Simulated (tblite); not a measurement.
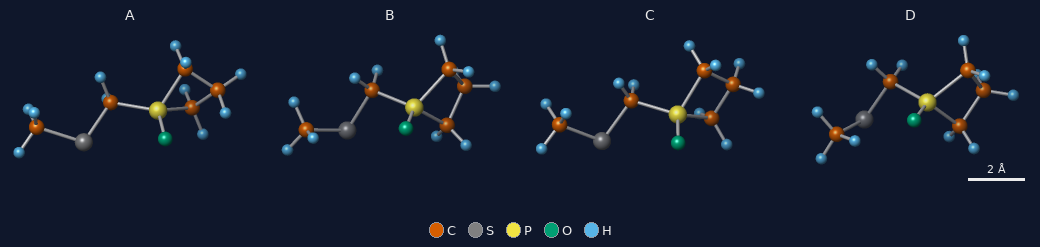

4 geometries from one relaxation of C₅H₁₁OPS, in shuffled order. Style: ball-and-stick. Shown from a free direction.

These are results of GFN2-xTB geometry optimisation, gas phase in tblite, not measurements. 

Order the frames from highest to lowest energy.

Answer. A, C, B, D. They are steps 0, 55, 83, 170, at +1.164 eV, +0.279 eV, +0.127 eV relative to the last. The largest moves after the best rigid fit, 1.86 Å, are those of H atoms. By element the largest moves are H 1.86 Å, S 1.69 Å, O 1.44 Å, C 1.01 Å, P 0.66 Å. Among the contacts that change: C–P 1.790 → 1.843 Å, C–P 1.808 → 1.855 Å, C–C 1.507 → 1.542 Å, C–H 1.123 → 1.090 Å. Bond angles that change, for instance: O–P–C 112.1° → 121.4°, C–C–C 89.3° → 98.4°, C–P–C 115.9° → 106.8°. Groups turn about C–S by about 80°, C–C by about 65°, C–C by about 65°. After 170 geometry steps the energy has fallen by 1.164 eV.
